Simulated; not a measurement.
# Into the molecule: perfluoroC₂ alkane, isocyanide ends, between Au electrodes

The density of states of perfluoroC₂ alkane, isocyanide ends, between Au electrodes, layer by layer along the current (PBE). Dotted lines bound the molecule, the dashed one is the Fermi level; the scale's end colour stands for higher values too. Spin–orbit coupling is left out.

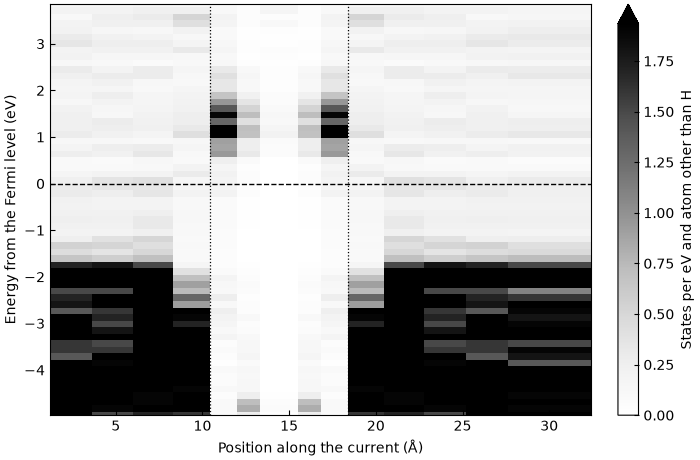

Within 0.15 eV of the Fermi level the electrodes' full layers have 0.26 to 0.38 states per eV and atom. In the molecule's layers it is about 0.17 (C), about 0.051 (N) and about 0.0070 (C/F), counted for each atom other than hydrogen. How many electrons get through, the map alone doesn't tell. Semilocal functionals put a molecule's levels too close to the Fermi level, which as a rule makes such junctions conduct too well.

Unless a measurement is named, the values are calculated.

Cost of the run (SCF, transmission and DOS, PBE, Au37C2NF2, 84 atoms, k-mesh 4×4×1, cutoff 420 eV): 3.2 min of wall time on 1 × NVIDIA GB200 (shared by up to 2 runs) with 16 threads of Arm Neoverse V2, shared host.
